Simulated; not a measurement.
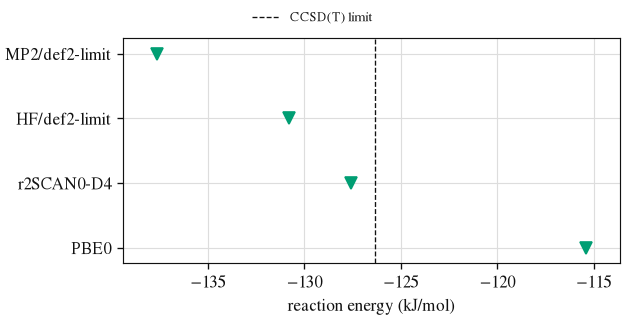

Electronic reaction energy of CH₆AlFSi (C[SiH2][AlH][F]) + SiH₄S ([SiH3]S) → AlSiH₄SF ([F][AlH][S][SiH3]) + CH₆Si (C[SiH3]) (SMILES in brackets) at several levels (functionals in def2-TZVPP unless a basis is named), isolated molecules at PBE0-D4 triple-zeta geometries, minima by their frequencies, no zero-point or thermal terms. The line is frozen-core CCSD(T) at the basis limit (MP2 extrapolated from triple and quadruple zeta, plus CCSD(T) less MP2 in a smaller set). No dispersion term is added to PBE0.

Q: What do zero-point energy and temperature add?

A: Zero-point change 2.6 kJ/mol; at 298.15 K and 1 bar the CCSD(T) limit plus thermal terms gives an enthalpy of reaction of −124.8 and a free energy of −118.6 kJ/mol (harmonic PBE0-D4 modes, ideal gas).

Q: Which level comes closest to the line (CCSD(T) limit), and which misses most?

A: Closest r2SCAN0-D4 (−127.6 kJ/mol), against −126.4 kJ/mol; farthest MP2/def2-limit (−137.6 kJ/mol).

Note: one conformer of each flexible molecule.
